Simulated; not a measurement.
```sh
dft run in.yaml --threads 2 --pin off --events-out ev --progress --plain --max-ram 4352MiB
```

```yaml
crystal:
  periodic: [false, false, false]
  atoms:
    - {symbol: C, position_ang: [-0.465649, 0.781039, -0.566086]}
    - {symbol: N, position_ang: [0.442613, 0.156749, 0.340560]}
    - {symbol: Al, position_ang: [0.512152, -1.665666, 0.522845]}
    - {symbol: S, position_ang: [-1.567009, -0.493162, -1.268778]}
    - {symbol: H, position_ang: [0.013591, 1.223431, -1.450009]}
    - {symbol: H, position_ang: [-1.093934, 1.557986, -0.116351]}
    - {symbol: H, position_ang: [1.048830, 0.819655, 0.807156]}
    - {symbol: H, position_ang: [-2.357486, -0.627474, -0.190060]}
basis:
  gaussian: {orbitals: def2-TZVPP}
hamiltonian: {xc: {name: wB97M-V}}
```

Work out the structure from the coordinates.

Formula CH4AlNS. The point group is C1. Coordination: 1 C tetrahedral; 1 N trigonal planar; 1 S bent.

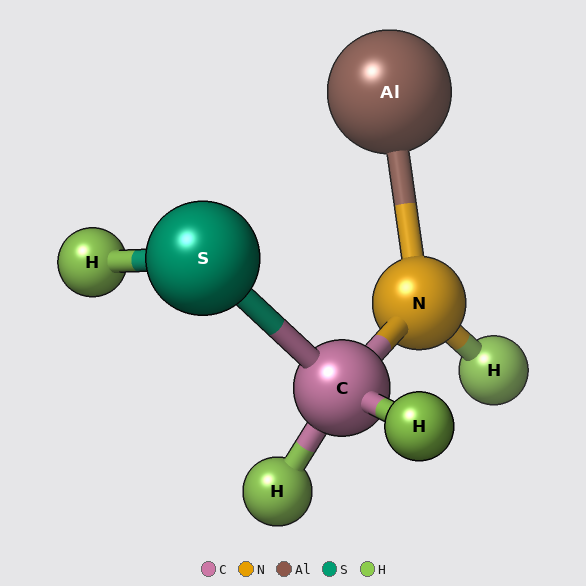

Timing: the wB97M-V/def2-TZVPP run behind this (8 atoms in its input) took 5.5 s on 2 threads of Intel Xeon 6975P-C. The host was shared, and the program was a development build.
